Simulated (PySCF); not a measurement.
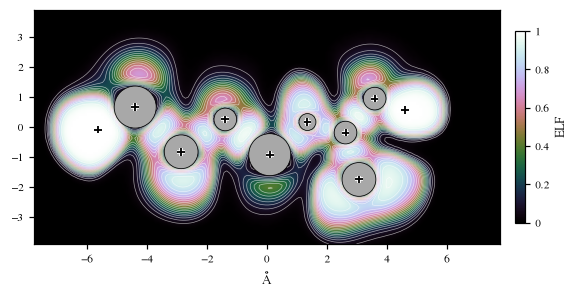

The electron localisation function on a plane through atoms (crosses mark nuclei in the plane; grey discs cover the cores).

All numbers below come from PySCF 2.14.0, PBE0/pcSseg-1, SCF density, gas phase, non-relativistic.

Candidates:
A. C5H8BClO
B. C4H16N2Si2 (SMILES C[SiH2]N[SiH2]NC(C)C)
C. C3H10OS2Si2 (SMILES CC(=S)O[SiH2]CS[SiH3])

> Which system is this?

Candidate C: C3H10OS2Si2 on the plane of atoms O4, Si5 and C6, which holds C, S, O, Si and H. C–O (1.32 Å): the ELF peaks at about 0.90 between the atoms: a polar covalent bond. C–C (1.49 Å): the ELF peaks at about 0.95 between the atoms; localised, covalent bonding.

Run times: 3 timed runs behind this (PBE0/pcSseg-1 NMR shielding; inputs of 16 to 24 atoms) took 64 s to 1.8 min of wall time each, on one thread of Arm Neoverse N1. The hosts were shared, so the times are rough.
